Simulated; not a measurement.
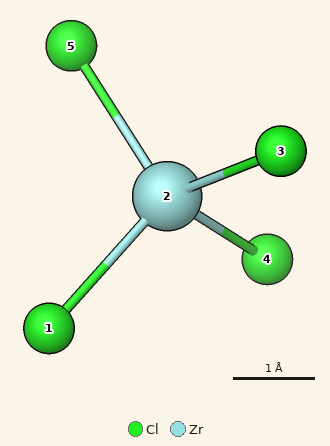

Fig. 1: The structure as given in the input (ball-and-stick view, seen at a tilt; atoms are numbered from 1 in the order of the input). Sticks mark near contacts. Bond lengths as drawn: Cl–Zr 2.32 Å.

# Geometry relaxation, with input and output: ZrCl$_{4}$

ZrCl$_{4}$, computed with PBE/def2-SVP, RKS, core potentials def2-SVP.

The geometry comes from this level: PBE0-D4/def2-TZVP. Figures and captions count atoms from 1; the log counts them from 0 in places.

**Input file**
```yaml
crystal:
  periodic: [false, false, false]
  atoms:
    - {symbol: Cl, position_ang: [-0.109970, -0.230800, 2.301810]}
    - {symbol: Zr, position_ang: [0.000020, 0.000000, -0.000020]}
    - {symbol: Cl, position_ang: [1.545400, -1.499220, -0.853260]}
    - {symbol: Cl, position_ang: [-2.081750, -0.430080, -0.919260]}
    - {symbol: Cl, position_ang: [0.646280, 2.160110, -0.529270]}
basis:
  gaussian:
    orbitals: def2-SVP
hamiltonian:
  xc: pbe
relax:
  f_tol: 0.002
output: {orbitals: {seedname: orbitals}}
```

Machine: 1 thread of Arm Neoverse V1, 24 GiB of memory available, shared host.

Command:
```bash
dft run molecule.yaml --threads 1 --pin off --max-ram 3480MiB --events-out events.jsonl --progress --plain --runs-dir runs
```

**What the program printed**
```
The last accepted step is kept in runs//last_step.txt (removed where the run ends without a failure and the disk answers)
Functional definition: PBE
  name "PBE"
  parameter kappa = 0.804
  parameter beta = 0.06672455060314922
  exchange = pbe_x(kappa = kappa, mu = beta*pi^2/3)
  correlation = pbe_c(beta = beta)
1058 factors; their error is unknown
mean field evaluation 1: about -51343.4823 eV, gradient 1.7e1 eV
mean field evaluation 2: about -51343.6471 eV, gradient 1.6e1 eV
mean field evaluation 4: about -51344.2179 eV, gradient 1.3e0 eV
mean field evaluation 8: about -51344.1668 eV, gradient 2.9e-3 eV
mean field -51344.16682532 eV, -1886.8633285042 hartree, gradient 4.6e-5 eV, S^2 0.000000; 0 other end points of the search recorded, 0 dependent functions left out
the calculation of the forces begins
reference -51344.16690706 eV, -1886.8633315080 hartree; 40, 40 occupied and 63, 63 virtual orbitals, 1058 factors
relax step   1: F+E_penalty+E_count = -51344.16682532 eV  Δ(F+E_penalty+E_count) = +0.000e0 eV  max|allowed force component| = 3.552e-1 eV/Å  Δτ_max = 0.0000 Å  (21 SCF iters, accepted)
these checks for a lower state are left out or cut short: starts, cluster_reference, orbital_swaps, neighbouring_geometries, increment
1058 factors; their error is unknown
mean field evaluation 16: about -51344.1785 eV, gradient 7.2e-6 eV
mean field -51344.17852303 eV, -1886.8637583874 hartree, gradient 3.8e-5 eV, S^2 0.000000; 0 other end points of the search recorded, 0 dependent functions left out
the calculation of the forces begins
reference -51344.17860499 eV, -1886.8637613990 hartree; 40, 40 occupied and 63, 63 virtual orbitals, 1058 factors
relax step   2: F+E_penalty+E_count = -51344.17852303 eV  Δ(F+E_penalty+E_count) = -1.170e-2 eV  max|allowed force component| = 1.406e-1 eV/Å  Δτ_max = 0.0283 Å  (23 SCF iters, accepted)
these checks for a lower state are left out or cut short: starts, cluster_reference, orbital_swaps, neighbouring_geometries, increment
1058 factors; their error is unknown
mean field -51344.18090164 eV, -1886.8638457995 hartree, gradient 3.5e-5 eV, S^2 0.000000; 0 other end points of the search recorded, 0 dependent functions left out
the calculation of the forces begins
reference -51344.18098353 eV, -1886.8638488088 hartree; 40, 40 occupied and 63, 63 virtual orbitals, 1058 factors
relax step   3: F+E_penalty+E_count = -51344.18090164 eV  Δ(F+E_penalty+E_count) = -2.379e-3 eV  max|allowed force component| = 1.654e-3 eV/Å  Δτ_max = 0.0085 Å  (23 SCF iters, accepted)
1058 factors; their error is unknown
mean field evaluation 32: about -51344.1809 eV, gradient 3.9e-2 eV
```

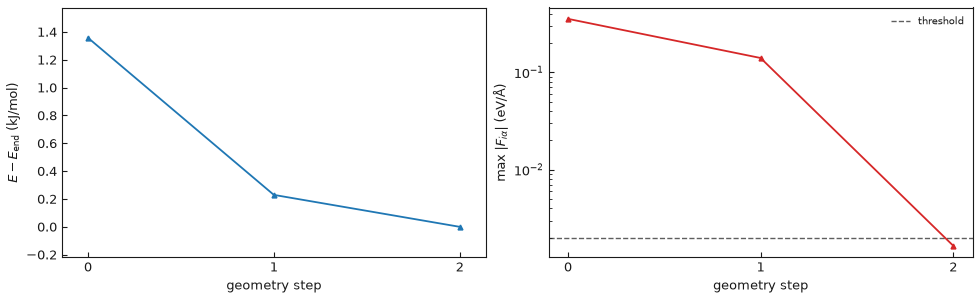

Fig. 2: Progress of the relaxation, step by step (the first geometry is step 0 here and step 1 in the log).

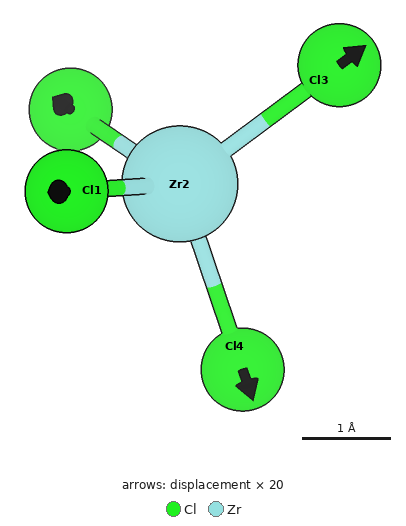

Fig. 3: The starting structure with the displacements as black arrows, magnified 20 times (ball-and-stick view, seen at a tilt). The two geometries are laid on each other by the best rigid fit. The energy falls by 1.36 kJ/mol in 2 geometry steps. The largest force component goes from 0.36 to 0.0017 eV/Å. The largest moves after the best rigid fit, 0.020 Å, are those of Cl1, Cl3, Cl4 and Cl5. Zr stays in place. Among the contacts that change: Cl1–Zr2 2.316 → 2.336 Å. (Atoms are counted from 1 in the order of the input.)

```
mean field -51344.18090164 eV, -1886.8638457995 hartree, gradient 3.5e-5 eV, S^2 0.000000; 1 other end points of the search recorded, 0 dependent functions left out
the calculation of the forces begins
reference -51344.18098353 eV, -1886.8638488088 hartree; 40, 40 occupied and 63, 63 virtual orbitals, 1058 factors
Total energy: -51344.18098353 eV, -1886.8638488088 hartree
Atom 0 at    -0.110891    -0.232783     2.321572 Å, force    -0.000072    -0.000167     0.001654 eV/Å
Atom 1 at     0.000000     0.000002    -0.000003 Å, force     0.000014    -0.000001    -0.000005 eV/Å
Atom 2 at     1.558639    -1.512040    -0.860575 Å, force     0.001088    -0.001049    -0.000601 eV/Å
Atom 3 at    -2.099613    -0.433781    -0.927175 Å, force    -0.001496    -0.000311    -0.000668 eV/Å
Atom 4 at     0.651845     2.178612    -0.533819 Å, force     0.000465     0.001528    -0.000379 eV/Å
Dipole moment:     0.000002    -0.000000    -0.000001 e Å
```

**Trajectory as extended XYZ (Å, eV, eV/Å), 3 frames, from step=1 to step=3**
```
5
Properties=species:S:1:pos:R:3:forces:R:3 step=1 energy=-51344.16683
Cl   -0.1100   -0.2308    2.3018   -0.0169  -0.0356   0.3552
Zr    0.0000    0.0000    0.0000    0.0003   0.0000   0.0000
Cl    1.5454   -1.4992   -0.8533    0.2383  -0.2311  -0.1316
Cl   -2.0817   -0.4301   -0.9193   -0.3214  -0.0664  -0.1420
Cl    0.6463    2.1601   -0.5293    0.0997   0.3332  -0.0817
5
Properties=species:S:1:pos:R:3:forces:R:3 step=2 energy=-51344.17852
Cl   -0.1113   -0.2336    2.3300    0.0067   0.0141  -0.1406
Zr    0.0000    0.0000    0.0000   -0.0001   0.0000   0.0000
Cl    1.5643   -1.5175   -0.8637   -0.0944   0.0916   0.0521
Cl   -2.1072   -0.4353   -0.9305    0.1272   0.0263   0.0562
Cl    0.6542    2.1865   -0.5357   -0.0395  -0.1320   0.0323
5
Properties=species:S:1:pos:R:3:forces:R:3 step=3 energy=-51344.18090
Cl   -0.1109   -0.2328    2.3216   -0.0001  -0.0002   0.0017
Zr    0.0000    0.0000    0.0000    0.0000   0.0000   0.0000
Cl    1.5586   -1.5120   -0.8606    0.0011  -0.0010  -0.0006
Cl   -2.0996   -0.4338   -0.9272   -0.0015  -0.0003  -0.0007
Cl    0.6518    2.1786   -0.5338    0.0005   0.0015  -0.0004
```

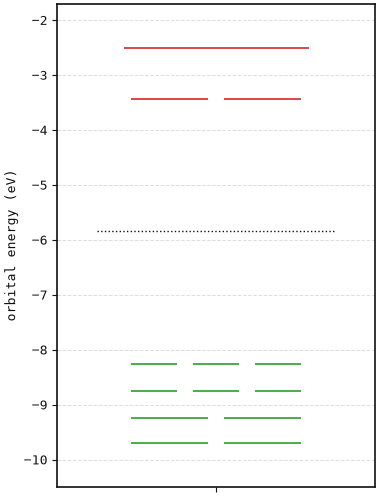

Fig. 4: Orbital energies near the frontier; the dotted line parts filled from empty levels, and levels within 0.02 eV of each other stand side by side. Highest filled −8.26 eV, lowest empty −3.43 eV, 4.83 eV apart.

**Summary**

```csv
quantity,value
outcome,converged
total energy,−1886.863849 hartree
basis functions,103
largest force,0.002 eV/Å
SCF solution under orbital rotations,stable
HOMO,−8.26 eV
LUMO,−3.43 eV
dipole moment,0.00 D
wall time,17 s
peak memory,0.15 GiB
```
